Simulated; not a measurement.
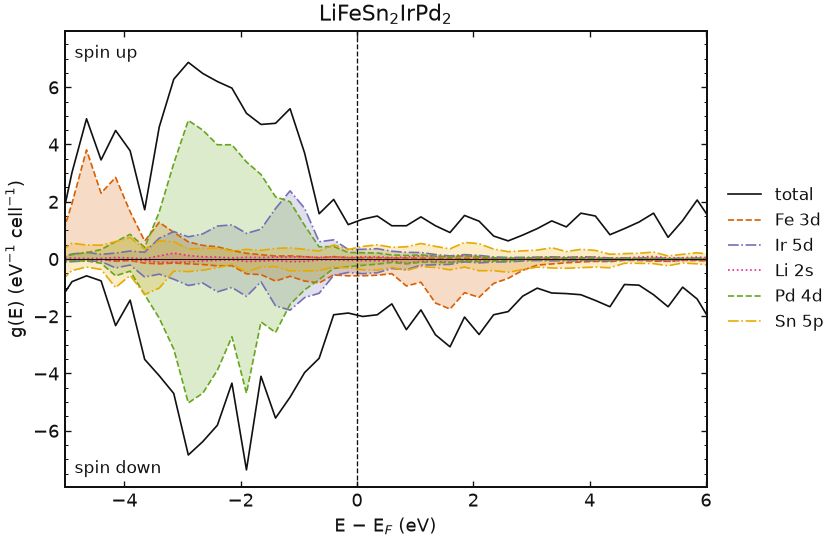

Density of states of LiFeSn2IrPd2 (interface cell), 7 atoms in the cell. Method: DFT with r2SCAN, PAW plane waves, Ueff = 1.12 eV on Fe d; Ueff = 0.59 eV on Pd d, spin-polarised, 5×5×3 k mesh, Fermi-Dirac smearing of 0.1 eV. Energies are counted from the Fermi level. The partial curves are projected on Löwdin-orthogonalised atomic shells; they sum to less than the total at higher energies, where shells without a projector contribute. Spin-down states are drawn negative.

It is a metal. The density of states at the Fermi level is about 3.2 per eV and cell (mean within 0.25 eV), or 0.46 per atom. By projected weight, the states within 0.3 eV of the Fermi level are Ir 5d (25 %), Sn 5p (25 %), Fe 3d (20 %) and Pd 4d (15 %). At the Fermi level spin up gives about 1.3 and spin down about 1.9 states per eV, a polarisation (up − down)/(up + down) of about −0.2. The two spin channels differ: the cell has a net moment of 3.2 μB, with spin up in the majority.

The atoms aren't at rest in this cell (largest force 7.5 eV/Å), so the relaxed material can differ. Spin-orbit coupling is left out, which matters for Ir.

Cost: the run behind this (7 atoms in its input) took 6.4 min of wall time on one thread of Arm Neoverse V2. Command: `dft run input.yaml --threads 1 --pin off --max-ram 2560MiB --backend cpu --events-out ev --progress --plain --runs-dir out`. The host was shared with other jobs. The program was a development build.
